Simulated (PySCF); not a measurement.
**C2HFSi (SMILES C#C[Si]F): density, localisation and related maps**

Input

```
import pyscf.grad
from pyscf import gto, dft

molecule = gto.Mole()
molecule.atom = '''
C      0.450956     0.592148     0.997357
C      1.561748     0.217952     1.345200
F     -1.584550     0.669380    -0.720137
Si    -1.248065     1.317176     0.745121
H      2.541229    -0.117007     1.642271
'''
molecule.spin = 0
molecule.max_memory = 3720
molecule.basis = 'def2-tzvpd'
molecule.verbose = 3
molecule.charge = 0
molecule.build()

mf = dft.RKS(molecule)
mf.xc = 'pbe0'
mf = mf.density_fit(auxbasis='def2-universal-jkfit')
mf.max_cycle = 100
mf.grids.level = 3
mf.conv_tol = 1e-09
mf.kernel()
if not mf.converged:
    mf = mf.newton().run(mf.mo_coeff, mf.mo_occ)

etot = mf.e_tot
print('Final energy', etot)
grad = mf.Gradients().kernel()
dip = mf.dip_moment()
pop, q = mf.mulliken_pop()
```

Command:

```sh
OMP_NUM_THREADS=2 python input.py
```

Geometry: PBE0-D3(BJ)/def2-SVP.

Method: Gaussian-basis quantum chemistry of an isolated molecule with PySCF, energy and nuclear gradient, functional PBE0 (PySCF).

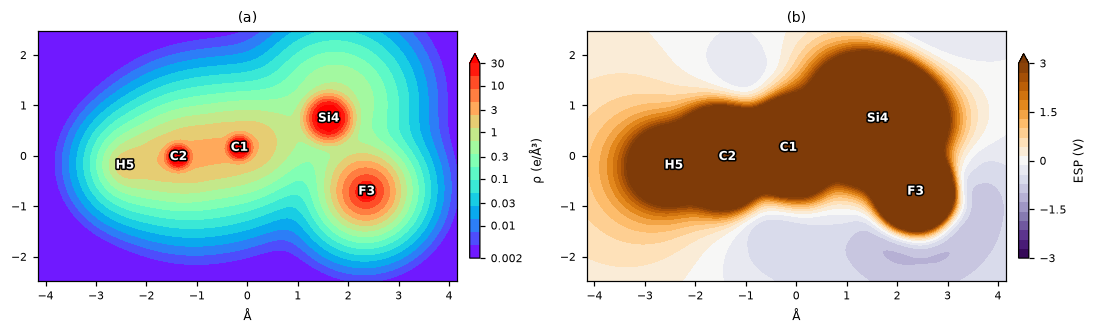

Figure 1. (a) electron density; (b) electrostatic potential on the molecular plane.

**Interpret the plot.**

- The section cuts through C, F, Si and H sites.
- C–C (1.22 Å): ρ at the midpoint is about 2.8 e/Å³.
- Si–F (1.64 Å): the density is about 1.1 e/Å³ at the midpoint.
- C–Si (1.86 Å): ρ at the midpoint is about 0.93 e/Å³.
- C–H (1.08 Å): ρ is about 2.1 e/Å³ halfway.
- In this plane, outside the dense part of the molecule, the potential is most negative (−1.0 V) near F3.

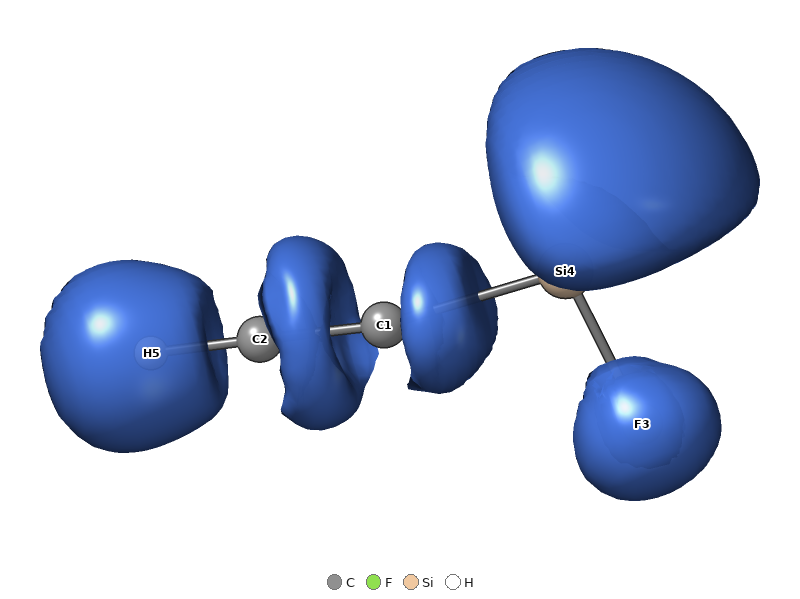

Figure 2. Isosurface of the electron localisation function at 0.8 (blue), seen at a tilt. Core shells and regions of very low density are left out.

**Where are the electrons localised?**

The ELF exceeds this value in one region between bonded C–C atoms (shared pairs), one region between bonded C–Si atoms (shared pairs), one region around a hydrogen nucleus, one lobe on Si, pointing away from the bonds (lone pairs) and one region wrapped around F (its lone pairs, merged into a ring or cap). Profiles from the grid: C–C (1.22 Å): the ELF peaks at about 0.85 between the atoms: a short, multiple covalent bond. Si–F (1.64 Å): the ELF peaks at about 0.85 in the valence shell of F, 0.6 Å from its nucleus, and is about 0.50 at the midpoint.

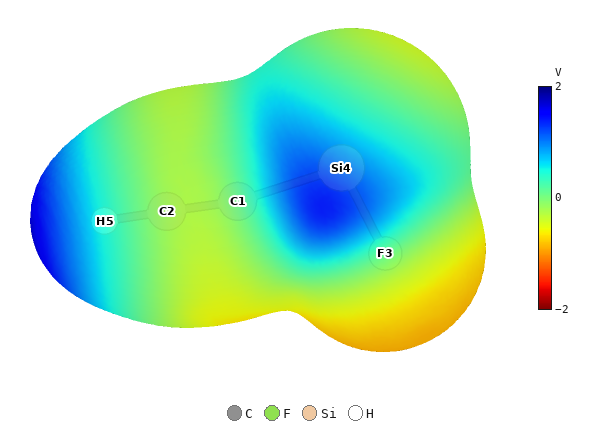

Figure 3. The electrostatic potential painted on the density surface at 0.001 e/bohr³, seen across its widest extent; the colour scale runs from red (negative) to blue (positive).

**Describe the electrostatic potential map.**

The most negative region (about −0.9 V) lies over F3, the most positive (about +1.7 V) over H5.

**What dipole moment does the calculation give?**

Its dipole moment is 1.95 D.

Run time: the PySCF run behind this (5 atoms in its input) needed 12 s of wall time on 2 threads of Arm Neoverse V1. The host was shared with other jobs.
